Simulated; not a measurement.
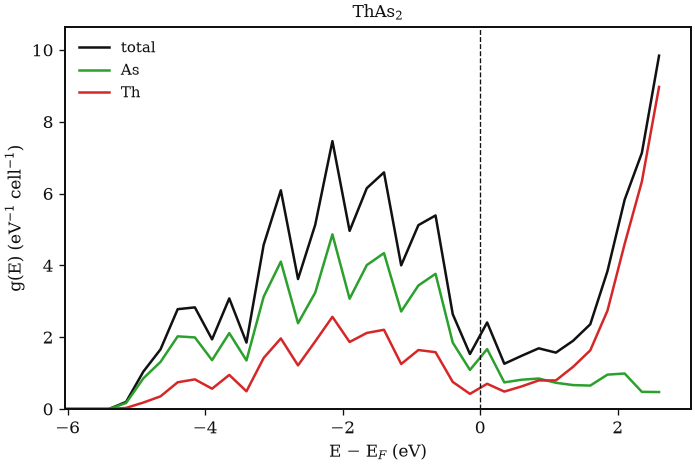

Density of states. Energies are counted from the Fermi level. The partial curves are projected on Löwdin-orthogonalised atomic shells.

System: ThAs$_{2}$, space group P1 (No. 1), 6 atoms in the cell, a structure borrowed from another compound.

```cif
data_structure
_symmetry_space_group_name_H-M 'P1'
_symmetry_Int_Tables_number 1
_cell_length_a 4.0082
_cell_length_b 4.1444
_cell_length_c 8.6336
_cell_angle_alpha 89.341
_cell_angle_beta 88.859
_cell_angle_gamma 89.248
_cell_volume 143.37
loop_
_atom_site_label
_atom_site_type_symbol
_atom_site_symmetry_multiplicity
_atom_site_Wyckoff_symbol
_atom_site_fract_x
_atom_site_fract_y
_atom_site_fract_z
_atom_site_occupancy
As1 As 1 a 0.99291 0.00451 0.99306 1
As2 As 1 a 0.50890 0.49286 0.00773 1
As3 As 1 a 0.99228 0.48427 0.63764 1
As4 As 1 a 0.50431 0.01999 0.35708 1
Th1 Th 1 a 0.99662 0.50828 0.28433 1
Th2 Th 1 a 0.50104 0.98746 0.72152 1
```

Level of theory: DFT with r2SCAN, PAW plane waves, no spin polarisation, 4×5×2 k mesh, Fermi-Dirac smearing of 0.1 eV.

> What is the density of states at the Fermi level?

It is a metal. The density of states at the Fermi level is about 2 per eV and cell (mean within 0.25 eV), or 0.33 per atom.

> Which states dominate at the Fermi level?

By projected weight, the states within 0.3 eV of the Fermi level are As (70 %) and Th (30 %).

The structure was built from a prototype or by substitution, so it need not be a known phase. The atoms aren't at rest in this cell (largest force 0.7 eV/Å), so the relaxed material can differ. Spin-orbit coupling is left out, which matters for Th.

Time and hardware: the run behind this (6 atoms in its input) needed 60 s of wall time on one thread (processor not recorded). The program was a development build.
